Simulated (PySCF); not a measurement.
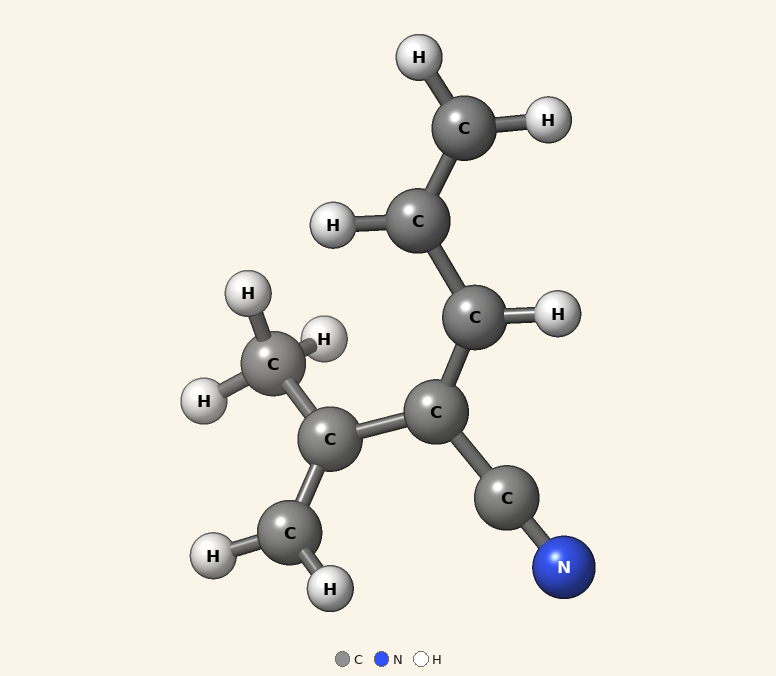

Geometry: an image of a reaction path computed with GFN2-xTB, not a minimum. Level of theory: PBE0/pcSseg-1, gas phase (PySCF 2.14.0).

Estimate the dipole moment.

Answer. 4.67 D.

What is the HOMO energy (Kohn–Sham orbital)?

Answer. −6.95 eV.

What is the HOMO–LUMO gap?

Answer. 4.71 eV.

Time and hardware: the PBE0/pcSseg-1 NMR shielding run behind this (18 atoms in its input) took 41 s of wall time on one thread of Intel Xeon Platinum 8375C, with a peak memory of 0.89 GiB. The host was shared with other jobs.
